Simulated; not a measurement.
# Cd5Se3S2: a closer look at a trial structure

Aim: for this structure of Cd5Se3S2, compute bands, density of states and charges and locate the band edges and the effective masses.

Program: an electronic-structure code. Level of theory: DFT PBE, scalar-relativistic, plane waves, PAW. These are calculated values, not measurements.

1 further run of the same task is left out (set aside as unsound or not needed). Runs told in other sessions of the task aren't counted.

## Step 1: The system as given

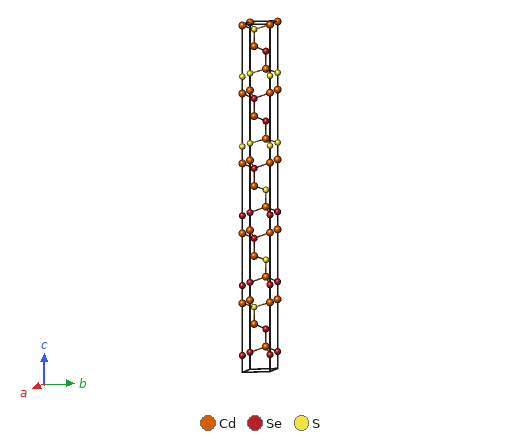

The starting structure, seen slightly off an axis (cadmium orange, selenium red, sulfur yellow). The cell drawn here is the conventional one.

Structure file:

```xyz
10
Lattice="2.1512 1.2420 17.5943 -2.1512 1.2420 17.5943 0.0000 -2.4840 17.5943" Properties=species:S:1:pos:R:3 pbc="T T T"
Cd    0.0000    0.0000    0.1125
Cd    0.0000    0.0000   31.6661
Cd    0.0000    0.0000   10.4409
Cd    0.0000    0.0000   42.2827
Cd    0.0000    0.0000   21.0530
Se    0.0000    0.0000   50.2125
Se    0.0000    0.0000   28.9898
Se    0.0000    0.0000   39.6006
S     0.0000    0.0000    7.8741
S     0.0000    0.0000   18.4864
```

It is the end of an earlier relaxation with the same method, from a generated guess; it is a trial structure. At a tolerance of 0.02 Å it has space group R3m (No. 160); it has 28.21 Å³/atom, an uncorrected energy of -0.64 eV/atom over the elements.

## Step 2: Electronic structure at the relaxed geometry

File input.yaml:

```yaml
crystal:
  lattice:
    - [2.1512471067, 1.2420230961, 17.5942782]
    - [-2.1512471067, 1.2420230961, 17.5942782]
    - [0.0, -2.4840461923, 17.5942782]
  atoms:
    - { symbol: Cd, position: [0.002131, 0.002131, 0.002131] }
    - { symbol: Cd, position: [0.599931, 0.599931, 0.599931] }
    - { symbol: Cd, position: [0.197808, 0.197808, 0.197808] }
    - { symbol: Cd, position: [0.801069, 0.801069, 0.801069] }
    - { symbol: Cd, position: [0.398861, 0.398861, 0.398861] }
    - { symbol: Se, position: [0.951303, 0.951303, 0.951303] }
    - { symbol: Se, position: [0.549227, 0.549227, 0.549227] }
    - { symbol: Se, position: [0.750255, 0.750255, 0.750255] }
    - { symbol: S, position: [0.14918, 0.14918, 0.14918] }
    - { symbol: S, position: [0.350236, 0.350236, 0.350236] }
basis:
  ecutwfc: 420
kpoints:
  mp_grid: { grid: [12, 12, 12] }
  band_path:
    path:
      - [[0.0, 0.0, 0.0], [-0.5, -0.5, -0.5], [-0.5, -0.16998886, -0.83001114]]
      - [[-0.16998886, 0.16998886, -0.5], [0.0, 0.0, -0.5], [0.0, 0.0, 0.0], [0.0, 0.33499443, -0.33499443]]
      - [[-0.33499443, 0.0, -0.66500557], [-0.5, 0.0, -0.5], [0.0, 0.0, 0.0]]
    npoints: 14
hamiltonian:
  xc: pbe
scf:
  occupations: { method: gaussian, width: 0.02 }
  n_extra_bands: 25
output:
  forces: true
  stress: true
  eigenvalues: true
  populations: true
  dos: { projected: true, de: 0.02, nscf_kmesh: { grid: [18, 18, 18] } }
  bader: true
  write_density: true
  write_potential: true
  elf: true
  volumetric_format: npy
```

The run is started by

```
$ dft run input.yaml --threads 4 --pin off --max-ram 8192MiB --backend cpu --events-out ev --progress --plain --runs-dir out
```

The program printed:

```text
Warning: RAYON_NUM_THREADS=4 ignored (pool sized by the plan → 4); use --threads N
basis.fft_grid_basis auto: the FFT boxes are laid along the combinations [[1, -1, 0], [0, 1, 0], [0, -1, 1]] of the cell's own vectors, 4.302, 17.769 and 4.302 Å long. The dense box has 30×120×30 points. Along the cell's own vectors, as sized, it would have 120×120×120, 16.00 times as many. Of the 6 symmetry operations that the crystal satisfies within crystal.symmetry.tolerance (time reversal apart; of a slab, those that keep its plane) the dense box along the cell's own vectors carries 6, and the one as laid loses 4 of those. basis.fft_grid_basis: typed keeps the cell's own vectors: state it where this run's energies or levels are differenced outside the engine with another run's, or held beside a run that keeps those vectors. Those combinations have planes normal to reciprocal vector 3, as the cell's own vectors have. Each planar average written beside output.write_density, output.write_potential has a row for each plane of the box: 30. The volumetric files lie along those combinations, not along the cell's own vectors: a cube or XSF file states them, and fields.json those of NumPy files.
scf.n_extra_bands = 25 over 80 filled bands (N_el = 160.0): the run solves 105 bands
Engine: dft, aarch64-unknown-linux-gnu
Pseudopotentials: kind: paw
Pseudopotential: Cd, paw, valence charge 20, recommended cutoff 420 eV (normal), Cd.paw
Pseudopotential: Se, paw, valence charge 16, recommended cutoff 420 eV (normal), Se.paw
Pseudopotential: S, paw, valence charge 6, recommended cutoff 420 eV (normal), S.paw
Functional definition: PBE
  parameter kappa = 0.804
  parameter beta = 0.06672455060314922
  exchange = pbe_x(kappa = kappa, mu = beta*pi^2/3)
  correlation = pbe_c(beta = beta)
Crystal: 10 atoms, lattice volume = 282.061 Å³
Basis set: ecut = 420 eV, 5465 PW (Γ), FFT grids on a1−a2, a2, −a2+a3, exchange–correlation on 60×240×60 points (8 copies of the dense FFT grid, shifted against one another)
Bands: 105, of which v1, the nominal top of the filled ones, is band 80 counted from 1 (79 counted from 0)
Symmetry: 6 space group operations
Space group: R3m (ITA 160), of the structure as read, at distance tolerance 6.6e-5 Å
k-points: 189 of 1728 (time reversal used)
Non-local potential: Cd, projectors of the file, l = 0: 3, l = 1: 2, l = 2: 2, l = 3: 1
Non-local potential: Se, projectors of the file, l = 0: 2, l = 1: 2, l = 2: 3, l = 3: 1
Non-local potential: S, projectors of the file, l = 0: 2, l = 1: 2, l = 2: 2
PAW form: soft (Blöchl's): semilocal exchange-correlation on the pseudo side does not see the compensation charge
PAW one-centre angular grid: Cd, 590 points (default); XC on 64 Gauss nodes
PAW one-centre angular grid: Se, 590 points (default); XC on 64 Gauss nodes
PAW one-centre angular grid: S, 110 points (default); XC on 64 Gauss nodes
Initial density: superposition of atomic densities (neutral atoms: chi_scale 0, normalization atom), corrected by the library's trained network
Initial wavefunctions: pseudopotential atomic-orbital guess
Functional: x = pbe(κ = 0.804, μ = 0.2195149727645171), c = pbe(β = 0.06672455060314922)
SCF iter   1: F=—  HF=-59489.970352 eV  |F-HF|=—  |Δ(HF+E_count)|=         —  Δρ=9.53e-4  dr2=6.29e-3  ethr=1.77e-3  ⟨swp⟩=6.0  Hψ=73938  notcnv=0  defer=636
preconditioner: auto → Resta (q_TF=auto, 2.482 Å⁻¹)  ε∞=3.7  [insulator: Δε(μ)=0.555 eV  Ē_g=12.767 eV  σ=0.020 eV  W_gap=1.00  n_scr=72 (ndim 8)  ℏωp=21.0 eV  f_vac=0.192  D(μ)=0.00/eV (n_scr^D=0)  ε∞_Penn≈3.7]
SCF iter   2: F=—  HF=-59489.971894 eV  |F-HF|=—  |Δ(HF+E_count)|=   1.54e-3  Δρ=4.61e-4  dr2=1.27e-3  ethr=3.93e-6  ⟨swp⟩=2.0  Hψ=32266  notcnv=0  defer=3508
SCF iter   3: F=—  HF=-59489.971938 eV  |F-HF|=—  |Δ(HF+E_count)|=   4.43e-5  Δρ=1.72e-4  dr2=1.19e-4  ethr=7.93e-7  ⟨swp⟩=2.0  Hψ=27021  notcnv=0  defer=3508
SCF iter   4: F=—  HF=-59489.972009 eV  |F-HF|=—  |Δ(HF+E_count)|=   7.08e-5  Δρ=8.51e-5  dr2=2.75e-5  ethr=7.46e-8  ⟨swp⟩=2.0  Hψ=26674  notcnv=0  defer=3508
SCF iter   5: F=—  HF=-59489.972049 eV  |F-HF|=—  |Δ(HF+E_count)|=   3.95e-5  Δρ=2.54e-5  dr2=2.59e-6  ethr=1.72e-8  ⟨swp⟩=2.0  Hψ=24806  notcnv=0  defer=3508
SCF iter   6: F=—  HF=-59489.972051 eV  |F-HF|=—  |Δ(HF+E_count)|=   2.45e-6  Δρ=1.00e-5  dr2=2.83e-7  ethr=1.62e-9  ⟨swp⟩=2.0  Hψ=26699  notcnv=0  defer=3508
SCF iter   7: F=-59489.972052 eV  HF=-59489.972052 eV  |F-HF|=2.30e-8  |Δ(HF+E_count)|=   4.72e-7  Δρ=3.71e-6  dr2=5.20e-8  ethr=6.25e-11  ⟨swp⟩=14.7  Hψ=148385  notcnv=0
SCF 1 converged in 7 iterations: F = -59489.972052 eV  dr2 = 5.20e-8
NSCF: frozen V_eff on 101 k-points
NSCF: frozen V_eff on 580 k-points
SCF converged after 7 iterations
Free energy (F): -59489.972052 eV
Harris-Foulkes:  -59489.972052 eV  (|F-HF|=2.30e-8)
Internal energy: -59489.972052 eV  (E = F + TS)
E sigma→0 (E₀):  -59489.972052 eV
Fermi energy:    6.948636 eV
--- Per-component energies (eV) ---
  E_band       = -3779.080090
  E_kinetic    = 3089.834343
  E_local      = -28319.935009  (includes V_loc(G=0)·N_el)
  E_nonlocal   = -1562.206726
  E_hartree    = 13321.716290
  E_xc         = -1388.308771
  E_vxc        = -1574.423583  (∫ρ·V_xc dr)
  E_paw        = -27352.330023  (= ΣΔE_a)
  E_vpaw       = -2055.806052  (= ΣTr[D̂ρ^β])
  E_aug_tail   = -0.001772  (compensation charges beyond the density's cutoff)
  E_ewald      = -17278.740385
  E_smearing   = -0.000000  (= −TS)
  E_closure    = -0.000000  (closes the sum)
  Σ components = -59489.972052   (vs F -59489.972052, Δ=0.00e0)
--- Forces (eV/Å), atoms counted from 1 ---
  atom   1  Cd     0.00000000    -0.00000000     0.00001143
  atom   2  Cd     0.00000000    -0.00000000     0.00068625
  atom   3  Cd     0.00000000     0.00000000    -0.00045502
  atom   4  Cd     0.00000000    -0.00000000     0.00021381
  atom   5  Cd     0.00000000    -0.00000000    -0.00007184
  atom   6  Se     0.00000000     0.00000000    -0.00176865
  atom   7  Se     0.00000000    -0.00000000     0.00103986
  atom   8  Se     0.00000000     0.00000000    -0.00002309
  atom   9  S      0.00000000     0.00000000     0.00012619
  atom  10  S      0.00000000    -0.00000000     0.00022643
  max |Σ_I F_I| component: 1.46e-5 eV/Å
--- Stress (GPa, compression-positive) ---
       -0.001535       0.000000       0.000000
        0.000000      -0.001535       0.000000
        0.000000       0.000000      -0.000846
  P = ⅓ Tr σ = -0.0013 GPa (-0.013 kbar)
--- Band table (eV; the first three rows and the last of 189) ---
  k-point 0: bands = ["-94.9243", "-94.9170", "-94.8380", "-94.8290", "-94.8181", "-56.0044", "-55.9972", "-55.9896", "-55.9896", "-55.9823", "-55.9823", "-55.9069", "-55.9069", "-55.9067", "-55.9032", "-55.9032", "-55.8920", "-55.8920", "-55.8894", "-55.8788", "-39.8692", "-39.8654", "-39.8654", "-39.8583", "-39.8583", "-39.8524", "-39.8504", "-39.8489", "-39.8489", "-39.8469", "-39.8469", "-39.8425", "-39.8425", "-39.8403", "-39.8403", "-5.6637", "-5.5600", "-5.5262", "-5.3491", "-5.3260", "-1.1640", "-1.1640", "-1.1485", "-1.1485", "-1.1396", "-1.0601", "-1.0601", "-1.0383", "-1.0285", "-1.0285", "-1.0216", "-1.0216", "-0.9791", "-0.8279", "-0.8279", "-0.8179", "-0.8179", "-0.7516", "-0.7516", "-0.7394", "-0.7394", "-0.7309", "-0.7309", "-0.6172", "-0.6044", "2.7568", "2.7828", "4.5410", "4.6651", "5.7515", "5.7515", "5.8019", "5.8019", "6.3226", "6.3226", "6.4923", "6.4923", "6.5177", "6.6603", "6.6603", "7.2363", "8.5934", "8.7700", "9.1208", "9.2106", "12.2357", "12.5870", "12.7172", "12.7172", "12.7319", "13.0312", "13.0312", "13.1406", "13.1406", "13.2320", "13.2320", "13.3053", "13.3053", "13.4600", "13.5548", "16.6375", "16.6375", "16.6376", "16.6513", "16.7371"]
  k-point 1: bands = ["-94.9243", "-94.9170", "-94.8380", "-94.8290", "-94.8181", "-56.0044", "-55.9972", "-55.9897", "-55.9896", "-55.9823", "-55.9823", "-55.9069", "-55.9069", "-55.9067", "-55.9032", "-55.9032", "-55.8920", "-55.8920", "-55.8894", "-55.8788", "-39.8692", "-39.8654", "-39.8654", "-39.8583", "-39.8583", "-39.8524", "-39.8503", "-39.8489", "-39.8489", "-39.8469", "-39.8469", "-39.8425", "-39.8425", "-39.8403", "-39.8403", "-5.6429", "-5.5434", "-5.5085", "-5.3388", "-5.3151", "-1.1548", "-1.1508", "-1.1395", "-1.1382", "-1.1321", "-1.0545", "-1.0516", "-1.0298", "-1.0191", "-1.0158", "-1.0127", "-1.0117", "-0.9690", "-0.8305", "-0.8282", "-0.8223", "-0.8180", "-0.7562", "-0.7518", "-0.7455", "-0.7384", "-0.7379", "-0.7294", "-0.6021", "-0.5787", "2.7659", "2.8360", "4.4690", "4.6033", "5.4741", "5.6100", "5.6670", "5.7505", "6.0549", "6.0742", "6.2288", "6.2844", "6.4669", "6.4714", "6.5927", "7.7771", "8.8194", "9.0322", "9.4155", "9.5187", "12.0581", "12.3200", "12.5397", "12.7979", "12.8190", "12.8289", "12.9426", "13.0642", "13.1791", "13.2814", "13.3322", "13.4000", "13.4811", "13.5076", "13.6251", "15.9371", "16.2659", "16.7668", "16.9477", "16.9794"]
  k-point 2: bands = ["-94.9243", "-94.9170", "-94.8380", "-94.8290", "-94.8181", "-56.0044", "-55.9972", "-55.9897", "-55.9897", "-55.9824", "-55.9823", "-55.9069", "-55.9069", "-55.9067", "-55.9032", "-55.9032", "-55.8921", "-55.8920", "-55.8894", "-55.8788", "-39.8692", "-39.8654", "-39.8654", "-39.8583", "-39.8582", "-39.8524", "-39.8503", "-39.8489", "-39.8489", "-39.8469", "-39.8469", "-39.8425", "-39.8424", "-39.8403", "-39.8403", "-5.5849", "-5.4981", "-5.4593", "-5.3114", "-5.2858", "-1.1302", "-1.1233", "-1.1158", "-1.1113", "-1.0992", "-1.0387", "-1.0284", "-1.0053", "-0.9990", "-0.9939", "-0.9845", "-0.9693", "-0.9351", "-0.8396", "-0.8274", "-0.8253", "-0.8173", "-0.7708", "-0.7548", "-0.7512", "-0.7417", "-0.7339", "-0.7262", "-0.5573", "-0.5242", "2.8161", "2.9377", "4.2476", "4.2935", "4.9037", "5.1559", "5.3203", "5.4705", "5.5860", "5.6931", "5.8585", "6.0301", "6.3218", "6.3359", "6.4372", "8.4847", "9.2030", "9.5428", "10.0023", "10.1247", "11.4837", "12.1653", "12.2408", "12.2756", "12.5755", "13.0555", "13.1166", "13.1929", "13.2198", "13.3304", "13.6113", "13.6320", "13.6775", "13.8488", "13.9431", "15.2536", "16.0789", "16.2383", "16.6645", "16.8040"]
  k-point 188: bands = ["-94.9243", "-94.9170", "-94.8380", "-94.8290", "-94.8181", "-56.0044", "-55.9972", "-55.9896", "-55.9896", "-55.9823", "-55.9823", "-55.9069", "-55.9069", "-55.9067", "-55.9032", "-55.9032", "-55.8920", "-55.8920", "-55.8894", "-55.8788", "-39.8692", "-39.8654", "-39.8654", "-39.8583", "-39.8583", "-39.8524", "-39.8504", "-39.8489", "-39.8489", "-39.8469", "-39.8469", "-39.8425", "-39.8425", "-39.8403", "-39.8403", "-5.6393", "-5.6219", "-5.4580", "-5.4021", "-5.3037", "-1.1620", "-1.1620", "-1.1510", "-1.1510", "-1.1189", "-1.1011", "-1.0593", "-1.0593", "-1.0286", "-1.0286", "-1.0217", "-1.0217", "-0.8509", "-0.8279", "-0.8279", "-0.8180", "-0.8180", "-0.8063", "-0.7513", "-0.7513", "-0.7406", "-0.7406", "-0.7300", "-0.7300", "-0.4966", "2.4517", "3.5163", "3.6159", "5.6806", "5.7312", "5.7379", "5.7379", "5.8211", "5.8211", "6.2928", "6.2928", "6.5414", "6.5414", "6.6353", "6.6353", "7.9244", "7.9620", "8.9786", "9.1123", "9.2105", "12.4154", "12.5278", "12.7680", "12.8191", "12.8191", "12.8572", "12.8572", "13.0208", "13.1939", "13.1939", "13.2115", "13.2115", "13.3443", "13.3443", "13.8173", "16.7323", "16.8006", "16.8252", "16.8252", "16.8395"]
--- Löwdin populations: 10 sites ---
  site symbol       q [e]
     0     Cd     18.7590
     1     Cd     18.7813
     2     Cd     18.7750
     3     Cd     18.7585
     4     Cd     18.7748
     5     Se     17.0291
     6     Se     17.0324
     7     Se     17.0332
     8      S      7.0580
     9      S      7.0581
  spilling = 0.005878 (of n_electrons = 160.000000)
--- Bader charges: 10 sites ---
  site symbol  charge [e]  shift [e]
     0     Cd      0.8321     0.0025
     1     Cd      0.7213     0.0024
     2     Cd      0.7450     0.0026
     3     Cd      0.8329     0.0025
     4     Cd      0.7450     0.0027
     5     Se     -0.7213     0.0024
     6     Se     -0.7247     0.0024
     7     Se     -0.7261     0.0024
     8      S     -0.8522     0.0028
     9      S     -0.8520     0.0028
  estimated error of the sums over rays = 3.5e-4 e
```

Wall time 16 min (4 threads of Arm Neoverse V2, shared host); peak memory 5.5 GiB.

Site by site:

```
atom  Löwdin electrons  Bader charge (e)  Bader volume (Å³)
 Cd1             18.76             +0.83               23.1
 Cd2             18.78             +0.72               23.5
 Cd3             18.77             +0.74               23.0
 Cd4             18.76             +0.83               23.1
 Cd5             18.77             +0.74               23.0
 Se6             17.03             -0.72               34.6
 Se7             17.03             -0.72               34.7
 Se8             17.03             -0.73               34.6
  S9              7.06             -0.85               31.2
 S10              7.06             -0.85               31.2
```

The Löwdin counts miss 0.94 of the 160 electrons, which the atomic orbitals do not span, so they are no charges.

From bands.tsv, the levels nearest the gap at the path's corners, in eV from the valence-band top:

| point | band 77 | band 78 | band 79 | band 80 | band 81 | band 82 | band 83 | band 84 |
| --- | --- | --- | --- | --- | --- | --- | --- | --- |
| Γ | -0.17 | -0.14 | 0.00 | 0.00 | 0.58 | 1.93 | 2.11 | 2.46 |
| T | -0.12 | -0.12 | -0.03 | -0.03 | 1.26 | 1.30 | 2.32 | 2.45 |
| H2 | -1.45 | -1.38 | -1.30 | -1.22 | 3.90 | 3.94 | 4.11 | 4.15 |
| H0 | -1.45 | -1.38 | -1.30 | -1.22 | 3.90 | 3.94 | 4.11 | 4.15 |
| L | -1.21 | -1.00 | -0.79 | -0.72 | 2.44 | 3.38 | 3.44 | 3.59 |
| Γ | -0.17 | -0.14 | 0.00 | 0.00 | 0.58 | 1.93 | 2.11 | 2.46 |
| S0 | -1.47 | -1.37 | -1.31 | -1.22 | 3.90 | 4.00 | 4.03 | 4.21 |
| S2 | -1.47 | -1.37 | -1.31 | -1.22 | 3.90 | 4.00 | 4.03 | 4.21 |
| F | -1.14 | -1.10 | -0.88 | -0.78 | 2.82 | 2.86 | 3.27 | 3.62 |
| Γ | -0.17 | -0.14 | 0.00 | 0.00 | 0.58 | 1.93 | 2.11 | 2.46 |

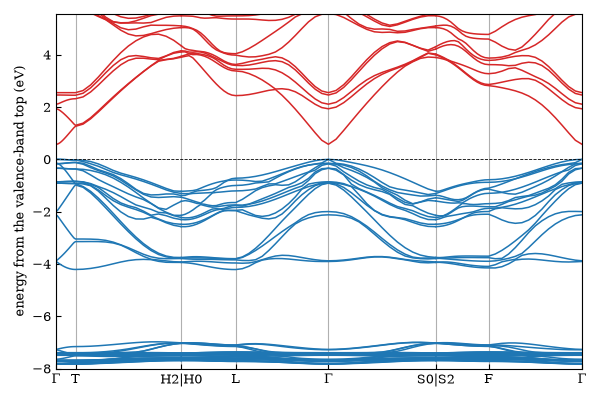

Bands along the path; filled bands blue, empty bands red. Deeper bands lie below the window drawn.

Counts of states by energy window (eV from the valence-band top), total and by projection:

```
from  to  total  Cd 5s  Cd 4d  Se 4p  S 3p
  -7  -6   0.71   0.00   0.65   0.00  0.00
  -6  -5   0.00   0.00   0.00   0.00  0.00
  -5  -4   0.77   0.21   0.01   0.23  0.30
  -4  -3   7.40   2.26   0.22   2.69  1.93
  -3  -2   4.70   0.35   0.21   1.87  1.99
  -2  -1  11.28   0.20   0.47   5.80  4.30
  -1   0   5.83   0.04   0.30   4.05  1.26
   0   1   0.03   0.01   0.00   0.01  0.00
   1   2   0.29   0.16   0.00   0.05  0.04
   2   3   2.05   1.10   0.01   0.30  0.24
   3   4   6.08   2.50   0.01   0.82  0.58
   4   5   4.79   1.29   0.01   0.60  0.33
   5   6   6.04   0.31   0.01   0.25  0.12
```

Below -7 eV lie 129 or so more states.

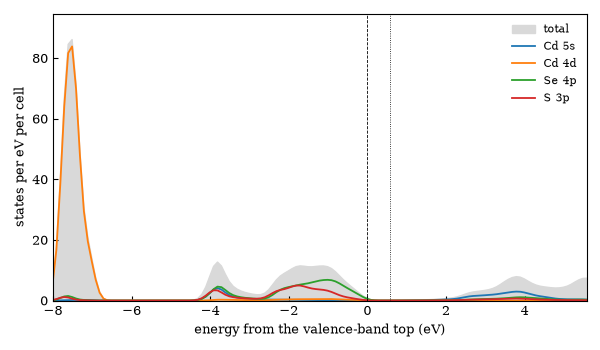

Total and projected density of states, smoothed over about 0.40 eV. The dotted line marks the lowest empty level found on the path.

Axes a, b and c in the maps are those of this run's conventional cell (a, b, c = 4.302, 4.302, 52.783 Å).

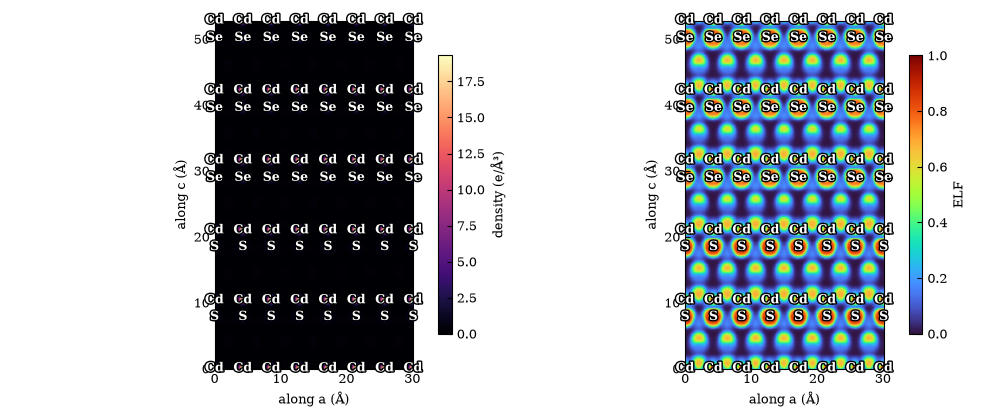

Density (left) and ELF (right) in a lattice plane of the grid's cell (edges 4.30 and 52.78 Å, at 0.000 of the third edge), which holds Cd and Se and S. Only atoms in the plane are labelled; the density scale stops at 19.30 e/Å³. Both are smooth fields of the valence electrons: close to the nuclei they are not physical.

The highest ELF values outside the cores: 0.89 in the shell around S, 0.8 Å from S; 0.82 in the shell around Se, 0.9 Å from Se.

(Continued in part 2 of 2.)
